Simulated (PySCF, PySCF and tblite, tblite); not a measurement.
# C₃H₁₁B₂OP: a path driven as rotation about a bond, and NMR exchange, part 2 of 2

PySCF and tblite. Atoms count from 0.

## (8) Shieldings, saddle of leg 1: revPBE/pcSseg-1 in water

Job settings and geometry (Å):

```
{"job": {"kind": "nmr", "xc": "revPBE", "basis": "pcSseg-1", "solvent": "water", "pop": false}, "charge": 0, "multiplicity": 1}
B      3.752157     0.843057     0.715060
P      2.382879     0.253579    -0.319790
B      0.960636    -0.334406     0.778010
O     -0.236831     0.182805     0.644181
C     -1.505925     0.134186     0.060913
C     -1.403295     0.327622    -1.453278
C     -2.197834    -1.186224     0.406172
H      4.297538     1.846620     0.465513
H      4.139347     0.147244     1.573380
H      1.883085     1.342949    -1.002591
H      1.216882    -1.121414     1.626303
H     -2.074872     0.967969     0.498341
H     -0.805636    -0.471763    -1.886043
H     -2.394051     0.316076    -1.899229
H     -0.924466     1.277004    -1.679668
H     -1.642988    -2.016654    -0.024650
H     -3.210667    -1.190648     0.012857
H     -2.235960    -1.318003     1.484520
```

Output:

```text
coarse grid: 14960 points
cycle   1  E = -586.8417113050  dE =  4.784e-01  |g| = 7.757e-01  |ddm| = 3.631e+00
cycle   2  E = -586.4384339001  dE =  4.033e-01  |g| = 1.583e+00  |ddm| = 2.530e+00
cycle   3  E = -586.9490442427  dE = -5.106e-01  |g| = 3.377e-01  |ddm| = 2.075e+00
cycle   4  E = -586.9751057233  dE = -2.606e-02  |g| = 6.461e-02  |ddm| = 3.350e-01
cycle   5  E = -586.9760295661  dE = -9.238e-04  |g| = 2.783e-02  |ddm| = 8.988e-02
cycle   6  E = -586.9762550887  dE = -2.255e-04  |g| = 9.702e-03  |ddm| = 4.772e-02
cycle   7  E = -586.9762829941  dE = -2.791e-05  |g| = 2.896e-03  |ddm| = 1.291e-02
cycle   8  E = -586.9762855170  dE = -2.523e-06  |g| = 5.413e-04  |ddm| = 3.278e-03
final grid: 138272 points
cycle   9  E = -587.0414437354  dE = -5.010e-05  |g| = 2.102e-02  |ddm| = 5.068e-02
cycle  10  E = -587.0411958605  dE =  2.479e-04  |g| = 4.150e-02  |ddm| = 4.509e-02
cycle  11  E = -587.0415301198  dE = -3.343e-04  |g| = 5.442e-03  |ddm| = 3.451e-02
cycle  12  E = -587.0415373054  dE = -7.186e-06  |g| = 5.793e-04  |ddm| = 6.431e-03
cycle  13  E = -587.0415373981  dE = -9.272e-08  |g| = 1.811e-04  |ddm| = 8.571e-04
cycle  14  E = -587.0415374072  dE = -9.052e-09  |g| = 6.124e-05  |ddm| = 2.585e-04
cycle  15  E = -587.0415374084  dE = -1.216e-09  |g| = 1.723e-05  |ddm| = 8.615e-05
cycle  16  E = -587.0415374085  dE = -1.096e-10  |g| = 3.897e-06  |ddm| = 2.463e-05
converged SCF energy = -587.0415374085

GIAO shielding tensors (ppm)
atom      isotropic    diamagn.    paramagn.     s11        s22        s33       span
  0 B       27.365     197.203    -169.838    -71.126      7.687    145.534    216.659
  1 P      324.590     973.202    -648.612    113.781    409.269    450.720    336.939
  2 B       55.434     198.402    -142.967     16.291     52.514     97.498     81.207
  3 O       93.125     403.156    -310.031   -120.805     49.266    350.914    471.720
  4 C      101.469     241.323    -139.854     70.335     87.734    146.339     76.004
  5 C      155.417     250.829     -95.412    138.789    146.515    180.947     42.157
  6 C      154.308     249.096     -94.788    137.785    142.964    182.177     44.393
  7 H       23.722      29.490      -5.769     15.295     27.344     28.527     13.232
  8 H       23.918      30.186      -6.267     15.347     28.052     28.356     13.008
  9 H       27.081      34.179      -7.098     23.388     27.626     30.227      6.839
 10 H       25.211      32.308      -7.097     23.421     24.741     27.471      4.051
 11 H       26.222      29.868      -3.645     24.293     25.405     28.969      4.676
 12 H       30.396      32.723      -2.327     28.317     29.420     33.451      5.134
 13 H       30.353      29.821       0.532     26.280     28.549     36.230      9.950
 14 H       29.887      32.212      -2.326     26.646     28.126     34.887      8.241
 15 H       30.499      31.299      -0.800     27.976     29.430     34.091      6.115
 16 H       30.318      28.605       1.713     26.417     28.313     36.224      9.806
 17 H       29.883      29.900      -0.017     26.614     27.629     35.405      8.791
```

It took 22 s on 1 thread of Arm Neoverse V2, shared host; peak memory 0.76 GiB.

In short: HOMO -5.87 eV, LUMO -2.18 eV; dipole 4.54 D.

The fields below are evaluated on a grid from the run's orbitals.

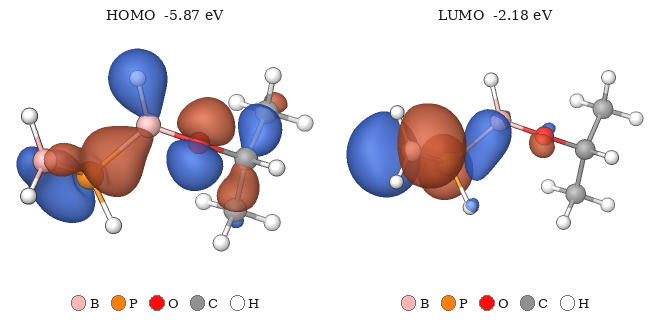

Frontier orbitals at revPBE/pcSseg-1; each surface holds 70 % of the orbital's density, blue and red mark the sign.

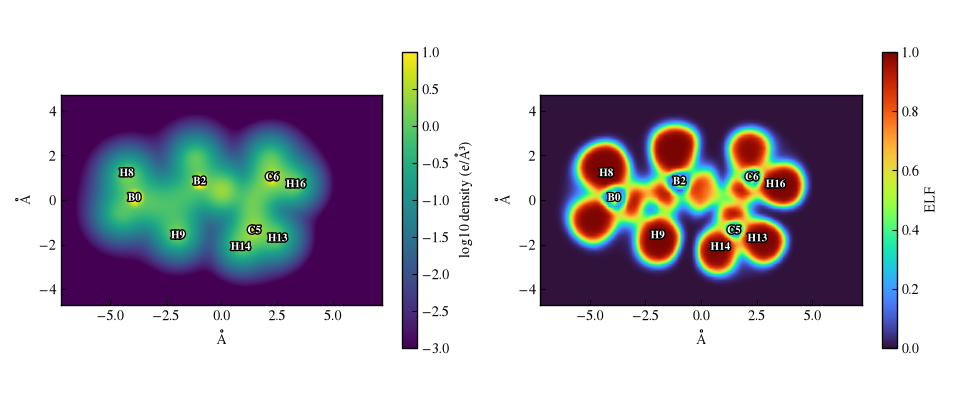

Density (left) and ELF (right) in a plane through or near 9 of the atoms.

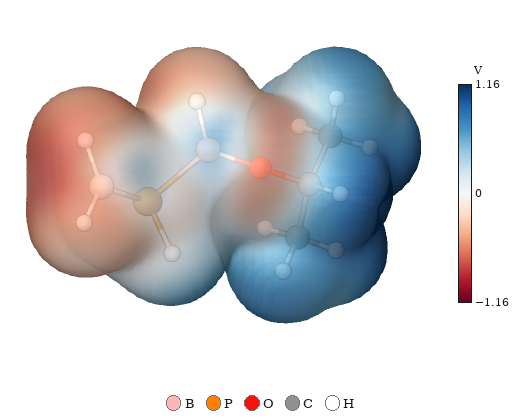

Electrostatic potential on the surface of density 0.002 e/bohr³; red is low, blue high. It runs from -0.76 V near P1 to 1.16 V near H11.

## (9) Shieldings, end: revPBE/pcSseg-1 in water

Job settings and geometry (Å):

```
{"job": {"kind": "nmr", "xc": "revPBE", "basis": "pcSseg-1", "solvent": "water", "pop": false}, "charge": 0, "multiplicity": 1}
B      3.584971     0.477613     1.169179
P      2.503787     1.138252    -0.129127
B      0.966167     0.088117    -0.293259
O     -0.174583     0.769210    -0.231458
C     -1.491538     0.249056    -0.371559
C     -1.699811    -0.339495    -1.764445
C     -1.799658    -0.772150     0.720575
H      4.119598     1.196081     1.920232
H      3.824433    -0.668692     1.168958
H      2.037436     2.368224     0.277129
H      1.063843    -1.074843    -0.463931
H     -2.148703     1.120953    -0.245693
H     -1.056851    -1.204536    -1.905980
H     -2.735767    -0.643424    -1.888195
H     -1.456049     0.401302    -2.522146
H     -1.173012    -1.652209     0.600780
H     -2.843096    -1.070452     0.664895
H     -1.608491    -0.340193     1.700209
```

Output:

```text
coarse grid: 14960 points
cycle   1  E = -586.8670626839  dE =  4.454e-01  |g| = 7.447e-01  |ddm| = 3.630e+00
cycle   2  E = -586.5423253372  dE =  3.247e-01  |g| = 1.446e+00  |ddm| = 2.398e+00
cycle   3  E = -586.9746371271  dE = -4.323e-01  |g| = 2.954e-01  |ddm| = 1.875e+00
cycle   4  E = -586.9934608740  dE = -1.882e-02  |g| = 5.657e-02  |ddm| = 2.632e-01
cycle   5  E = -586.9941830057  dE = -7.221e-04  |g| = 2.186e-02  |ddm| = 7.339e-02
cycle   6  E = -586.9943152312  dE = -1.322e-04  |g| = 7.760e-03  |ddm| = 3.687e-02
cycle   7  E = -586.9943326742  dE = -1.744e-05  |g| = 2.328e-03  |ddm| = 1.022e-02
cycle   8  E = -586.9943343922  dE = -1.718e-06  |g| = 4.412e-04  |ddm| = 2.688e-03
final grid: 138272 points
cycle   9  E = -587.0584081038  dE = -5.981e-05  |g| = 2.117e-02  |ddm| = 5.155e-02
cycle  10  E = -587.0581512467  dE =  2.569e-04  |g| = 4.191e-02  |ddm| = 4.618e-02
cycle  11  E = -587.0584989482  dE = -3.477e-04  |g| = 5.456e-03  |ddm| = 3.412e-02
cycle  12  E = -587.0585057866  dE = -6.838e-06  |g| = 6.350e-04  |ddm| = 6.094e-03
cycle  13  E = -587.0585058942  dE = -1.076e-07  |g| = 2.154e-04  |ddm| = 9.391e-04
cycle  14  E = -587.0585059069  dE = -1.271e-08  |g| = 6.947e-05  |ddm| = 2.909e-04
cycle  15  E = -587.0585059084  dE = -1.512e-09  |g| = 1.805e-05  |ddm| = 8.992e-05
cycle  16  E = -587.0585059085  dE = -1.178e-10  |g| = 4.996e-06  |ddm| = 2.624e-05
converged SCF energy = -587.0585059085

GIAO shielding tensors (ppm)
atom      isotropic    diamagn.    paramagn.     s11        s22        s33       span
  0 B       25.835     197.224    -171.389    -74.141      5.692    145.954    220.095
  1 P      345.936     972.691    -626.755    158.861    422.927    456.021    297.160
  2 B       54.188     198.721    -144.532     19.108     40.595    102.862     83.754
  3 O       79.237     398.863    -319.626    -70.871      2.022    306.560    377.431
  4 C      104.788     241.603    -136.816     72.096     91.916    150.351     78.255
  5 C      155.958     249.169     -93.211    136.273    149.733    181.868     45.595
  6 C      156.867     250.161     -93.293    137.530    150.993    182.079     44.549
  7 H       23.735      29.494      -5.759     15.405     27.420     28.381     12.976
  8 H       23.848      30.627      -6.779     15.060     27.781     28.703     13.643
  9 H       27.274      33.287      -6.014     23.765     26.873     31.184      7.420
 10 H       25.352      33.741      -8.389     23.283     24.548     28.227      4.944
 11 H       26.828      30.425      -3.597     23.859     26.544     30.080      6.221
 12 H       30.264      31.467      -1.203     27.361     29.510     33.922      6.561
 13 H       30.411      28.668       1.742     26.460     28.229     36.543     10.083
 14 H       30.195      30.010       0.185     26.744     28.139     35.702      8.957
 15 H       30.236      32.392      -2.156     27.288     29.448     33.973      6.686
 16 H       30.437      29.552       0.885     26.483     28.269     36.559     10.076
 17 H       30.298      31.656      -1.358     26.841     28.249     35.805      8.964
```

Run time: 16 s. Hardware: 1 thread of Arm Neoverse V2, shared host; peak memory 0.75 GiB.

This run: HOMO -6.21 eV, LUMO -2.22 eV; dipole 3.95 D.

## (10) Kinetics and line shapes

Job settings and geometry (Å):

```
{"job": {"smiles": "BPBOC(C)C", "charge": 0, "mult": 1, "motion": "rotation", "what": "boronate", "atoms": [2, 3], "drives": [{"terms": [["t", [1, 2, 3, 4], 0.5], ["t", [10, 2, 3, 4], 0.5]], "by": 180, "n": 12}], "study": "path", "level": {"kind": "nmr", "xc": "revPBE", "basis": "pcSseg-1", "solvent": "water"}, "fields": [250, 360, 400], "first": 5, "seed": 256, "kind": "path"}, "charge": 0, "multiplicity": 1}
B      3.418677     1.169512     0.805940
P      2.094862     0.791869    -0.373707
B      1.256463    -0.825204     0.099298
O     -0.039115    -1.075839     0.157808
C     -1.101795    -0.175130    -0.115944
C     -1.299046    -0.052948    -1.624261
C     -2.354405    -0.704477     0.576544
H      3.588038     2.266245     1.173547
H      4.160220     0.313982     1.102591
H      1.163467     1.805326    -0.302168
H      1.956663    -1.735934     0.344166
H     -0.845911     0.814097     0.295657
H     -1.541953    -1.025773    -2.045277
H     -2.106636     0.640842    -1.841491
H     -0.383950     0.309419    -2.088863
H     -2.608191    -1.684301     0.180262
H     -3.187064    -0.026138     0.412814
H     -2.179085    -0.799231     1.645114
```

Output:

```text
stationary points (kcal/mol above the start)
  n  kind          group   xTB      DFT    lowest mode
  0  minimum      C1       0.00     0.00      47.3
  1  saddle       C1      10.86    12.47    -245.3
  2  minimum      C1       0.75     1.75      45.7

GFN2-xTB energies: T/K, barrier G, reaction G (kcal/mol), k forward, k back (1/s)
 150.00     9.62     0.60     0.0299      0.222
 200.00     9.60     0.56        134        549
 250.00     9.59     0.52   2.14e+04   6.09e+04
 298.15     9.60     0.48   5.72e+05   1.29e+06
 350.00     9.62     0.44   7.22e+06   1.36e+07
 400.00     9.65     0.40   4.48e+07    7.4e+07
 500.00     9.74     0.32   5.79e+08   7.99e+08

revPBE/pcSseg-1 + D3(BJ), IEF-PCM water energies: T/K, barrier G, reaction G (kcal/mol), k forward, k back (1/s)
 150.00    11.24     1.61   0.000133     0.0292
 200.00    11.21     1.57       2.32        120
 250.00    11.21     1.53        831    1.8e+04
 298.15    11.21     1.49   3.76e+04   4.64e+05
 350.00    11.23     1.45    7.1e+05   5.68e+06
 400.00    11.26     1.41   5.88e+06   3.46e+07
 500.00    11.35     1.33   1.14e+08   4.35e+08
```

Barriers by level (kcal/mol; entropies in cal/(mol K)). Zero-point and thermal terms come from xTB in every row. ΔG‡ leaves symmetry out; the rate counts one path; effective ΔG‡, where given, is the barrier that would give that rate by Eyring's equation alone:

```tsv
level	ΔE‡	with zero-point	ΔH‡	ΔS‡	ΔG‡ (298 K)	ΔE of reaction	k at 298 K (1/s)	effective ΔG‡
GFN2-xTB	10.86	9.73	9.67	0.3	9.60	0.75	5.7e+05	9.60
revPBE/pcSseg-1 + D3(BJ), IEF-PCM water	12.47	11.34	11.29	0.3	11.21	1.76	3.8e+04	11.21
```

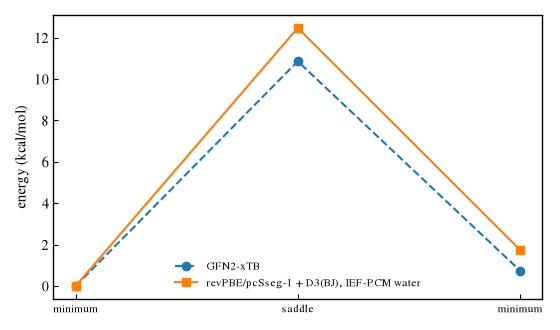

The xTB stationary points, at both levels.

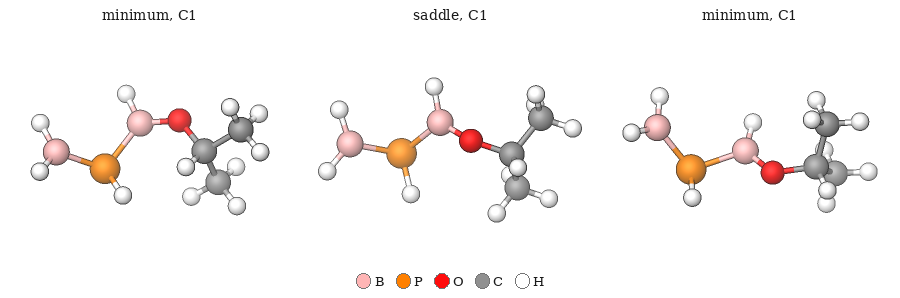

The stationary points in order.

Sites that the driver pairs across this motion, and where their lines would merge (no couplings; faster rotations or exchange between molecules can average them sooner):

```tsv
nucleus	sites: shielding (ppm)	proton frequency (MHz)	spread (Hz)	coalescence (K)	lines at 298 K
$^{31}$P	P1: 375.7; P1 (end): 345.9	400	4827	not given	–
$^{11}$B	B2: 56.6; B2 (end): 54.2	400	315	not given	–
$^{17}$O	O3: 74.5; O3 (end): 79.2	400	258	not given	–
$^{1}$H	H9: 26.64; H9 (end): 27.27	400	252	not given	–
$^{11}$B	B0: 24.1; B0 (end): 25.8	400	226	not given	–
$^{1}$H	H10: 25.87; H10 (end): 25.35	400	209	not given	–
$^{13}$C	C4: 106.5; C4 (end): 104.8	400	173	not given	–
$^{13}$C	C5: 157.2; C5 (end): 156.0	400	121	not given	–
```

A dash: the driver gave no coalescence for this row (it judged the minor form too scarce).

Rows that set an atom against itself at the end compare its shielding in the two forms.

Lines of quadrupolar nuclei are broad, so their coalescence could hardly be seen.

## (11) Shieldings, start: revPBE/pcSseg-1 in water

Job settings and geometry (Å):

```
{"job": {"kind": "nmr", "xc": "revPBE", "basis": "pcSseg-1", "solvent": "water", "scf": {"max_cycle": 5}, "pop": false}, "charge": 0, "multiplicity": 1}
B      3.418677     1.169512     0.805940
P      2.094862     0.791869    -0.373707
B      1.256463    -0.825204     0.099298
O     -0.039115    -1.075839     0.157808
C     -1.101795    -0.175130    -0.115944
C     -1.299046    -0.052948    -1.624261
C     -2.354405    -0.704477     0.576544
H      3.588038     2.266245     1.173547
H      4.160220     0.313982     1.102591
H      1.163467     1.805326    -0.302168
H      1.956663    -1.735934     0.344166
H     -0.845911     0.814097     0.295657
H     -1.541953    -1.025773    -2.045277
H     -2.106636     0.640842    -1.841491
H     -0.383950     0.309419    -2.088863
H     -2.608191    -1.684301     0.180262
H     -3.187064    -0.026138     0.412814
H     -2.179085    -0.799231     1.645114
```

Output:

```text
final grid: 138272 points
cycle   1  E = -586.9324534812  dE =  4.551e-01  |g| = 7.502e-01  |ddm| = 3.636e+00
cycle   2  E = -586.5786304830  dE =  3.538e-01  |g| = 1.496e+00  |ddm| = 2.057e+00
cycle   3  E = -587.0389758936  dE = -4.603e-01  |g| = 3.023e-01  |ddm| = 1.589e+00
cycle   4  E = -587.0589097765  dE = -1.993e-02  |g| = 5.835e-02  |ddm| = 2.690e-01
cycle   5  E = -587.0596652052  dE = -7.554e-04  |g| = 2.360e-02  |ddm| = 7.635e-02
SCF not converged, last energy = -587.0596652052
```

It took 6.8 s on 1 thread of Arm Neoverse V2, shared host; peak memory 0.74 GiB.

Diagnosis: The cap of 5 cycles ended the SCF at a gradient of 2.4e-02. Cure: raise the cap. Numbers from the part that failed are no properties of the molecule.

## (12) Single-point energy, saddle of leg 1: revPBE/pcSseg-1 in water

Job settings and geometry (Å):

```
{"job": {"kind": "sp", "xc": "revPBE", "basis": "pcSseg-1", "solvent": "water", "scf": {"max_cycle": 5}, "pop": false}, "charge": 0, "multiplicity": 1}
B      3.752157     0.843057     0.715060
P      2.382879     0.253579    -0.319790
B      0.960636    -0.334406     0.778010
O     -0.236831     0.182805     0.644181
C     -1.505925     0.134186     0.060913
C     -1.403295     0.327622    -1.453278
C     -2.197834    -1.186224     0.406172
H      4.297538     1.846620     0.465513
H      4.139347     0.147244     1.573380
H      1.883085     1.342949    -1.002591
H      1.216882    -1.121414     1.626303
H     -2.074872     0.967969     0.498341
H     -0.805636    -0.471763    -1.886043
H     -2.394051     0.316076    -1.899229
H     -0.924466     1.277004    -1.679668
H     -1.642988    -2.016654    -0.024650
H     -3.210667    -1.190648     0.012857
H     -2.235960    -1.318003     1.484520
```

Output:

```text
final grid: 138272 points
cycle   1  E = -586.9074046486  dE =  4.801e-01  |g| = 7.806e-01  |ddm| = 3.626e+00
cycle   2  E = -586.4773736955  dE =  4.300e-01  |g| = 1.624e+00  |ddm| = 2.551e+00
cycle   3  E = -587.0133645378  dE = -5.360e-01  |g| = 3.408e-01  |ddm| = 2.109e+00
cycle   4  E = -587.0402303078  dE = -2.687e-02  |g| = 6.794e-02  |ddm| = 3.453e-01
cycle   5  E = -587.0412598069  dE = -1.029e-03  |g| = 2.885e-02  |ddm| = 9.291e-02
SCF not converged, last energy = -587.0412598069
```

It took 6.9 s on 1 thread of Arm Neoverse V2, shared host; peak memory 0.79 GiB.

Diagnosis: The cap of 5 cycles ended the SCF at a gradient of 2.9e-02. Cure: raise the cap. Numbers from the part that failed are no properties of the molecule.

## (13) Shieldings, end: revPBE/pcSseg-1 in water

Job settings and geometry (Å):

```
{"job": {"kind": "nmr", "xc": "revPBE", "basis": "pcSseg-1", "solvent": "water", "scf": {"max_cycle": 5}, "pop": false}, "charge": 0, "multiplicity": 1}
B      3.584971     0.477613     1.169179
P      2.503787     1.138252    -0.129127
B      0.966167     0.088117    -0.293259
O     -0.174583     0.769210    -0.231458
C     -1.491538     0.249056    -0.371559
C     -1.699811    -0.339495    -1.764445
C     -1.799658    -0.772150     0.720575
H      4.119598     1.196081     1.920232
H      3.824433    -0.668692     1.168958
H      2.037436     2.368224     0.277129
H      1.063843    -1.074843    -0.463931
H     -2.148703     1.120953    -0.245693
H     -1.056851    -1.204536    -1.905980
H     -2.735767    -0.643424    -1.888195
H     -1.456049     0.401302    -2.522146
H     -1.173012    -1.652209     0.600780
H     -2.843096    -1.070452     0.664895
H     -1.608491    -0.340193     1.700209
```

Output:

```text
final grid: 138272 points
cycle   1  E = -586.9321286681  dE =  4.475e-01  |g| = 7.481e-01  |ddm| = 3.627e+00
cycle   2  E = -586.5914485903  dE =  3.407e-01  |g| = 1.475e+00  |ddm| = 2.449e+00
cycle   3  E = -587.0386233174  dE = -4.472e-01  |g| = 2.953e-01  |ddm| = 1.935e+00
cycle   4  E = -587.0575844863  dE = -1.896e-02  |g| = 5.807e-02  |ddm| = 2.675e-01
cycle   5  E = -587.0583500299  dE = -7.655e-04  |g| = 2.206e-02  |ddm| = 7.366e-02
SCF not converged, last energy = -587.0583500299
```

It took 6.9 s on 1 thread of Arm Neoverse V2, shared host; peak memory 0.75 GiB.

Diagnosis: The cap of 5 cycles ended the SCF at a gradient of 2.2e-02. Cure: raise the cap. Numbers from the part that failed are no properties of the molecule.

## (14) Second level: revPBE/pcSseg-1 + D3(BJ), IEF-PCM water

The job, as its differences from that of step 10:

```diff
@@ -1,2 +1,2 @@
-{"job": {"smiles": "BPBOC(C)C", "charge": 0, "mult": 1, "motion": "rotation", "what": "boronate", "atoms": [2, 3], "drives": [{"terms": [["t", [1, 2, 3, 4], 0.5], ["t", [10, 2, 3, 4], 0.5]], "by": 180, "n": 12}], "study": "path", "level": {"kind": "nmr", "xc": "revPBE", "basis": "pcSseg-1", "solvent": "water"}, "fields": [250, 360, 400], "first": 5, "seed": 256, "kind": "path"}, "charge": 0, "multiplicity": 1}
+{"job": {"smiles": "BPBOC(C)C", "charge": 0, "mult": 1, "motion": "rotation", "what": "boronate", "atoms": [2, 3], "drives": [{"terms": [["t", [1, 2, 3, 4], 0.5], ["t", [10, 2, 3, 4], 0.5]], "by": 180, "n": 12}], "study": "path", "level": {"kind": "nmr", "xc": "revPBE", "basis": "pcSseg-1", "solvent": "water", "bad": "too few SCF cycles", "scf": {"max_cycle": 5}}, "fields": [250, 360, 400], "first": 5, "seed": 256, "kind": "pathvar"}, "charge": 0, "multiplicity": 1}
 B      3.418677     1.169512     0.805940
```

Output:

```text
stationary points (kcal/mol above the start)
  n  kind          group   xTB      DFT    lowest mode
  0  minimum      C1       0.00     0.00      47.3
  1  saddle       C1      10.86    12.53    -245.3
  2  minimum      C1       0.75     1.74      45.7

GFN2-xTB energies: T/K, barrier G, reaction G (kcal/mol), k forward, k back (1/s)
 150.00     9.62     0.60     0.0299      0.222
 200.00     9.60     0.56        134        549
 250.00     9.59     0.52   2.14e+04   6.09e+04
 298.15     9.60     0.48   5.72e+05   1.29e+06
 350.00     9.62     0.44   7.22e+06   1.36e+07
 400.00     9.65     0.40   4.48e+07    7.4e+07
 500.00     9.74     0.32   5.79e+08   7.99e+08

revPBE/pcSseg-1 + D3(BJ), IEF-PCM water energies: T/K, barrier G, reaction G (kcal/mol), k forward, k back (1/s)
 150.00    11.30     1.59   0.000109     0.0226
 200.00    11.28     1.55       1.99       98.9
 250.00    11.27     1.51        735   1.54e+04
 298.15    11.27     1.47   3.39e+04   4.08e+05
 350.00    11.29     1.43    6.5e+05   5.09e+06
 400.00    11.32     1.39   5.45e+06   3.14e+07
 500.00    11.41     1.31   1.07e+08   4.03e+08
```

This level is unsound on purpose: too few SCF cycles. Its values are not to be used.

The study is incomplete (a stage failed or time ran out), so no barrier is given.

## (15) What came out

What follows sums up all 2 parts.

| quantity | value |
| --- | --- |
| barrier (revPBE/pcSseg-1 + D3(BJ), IEF-PCM water) | ΔE‡ 12.5, ΔG‡(298 K) 11.2 kcal/mol |
| barrier (GFN2-xTB) | ΔE‡ 10.9 kcal/mol |
| rate at 298 K | 3.8e+04 s⁻¹ |
| end of the path | 1.8 kcal/mol from the start |
| stages that failed or stayed incomplete | 5 |

What this shows: DFT puts the top 12.5 kcal/mol above the start (xTB: 10.9); the rate from the DFT barrier is 3.8e+04 s⁻¹ at 298 K. An error of 1.4 kcal/mol changes that rate tenfold. It was not proven that each saddle links the two ends.
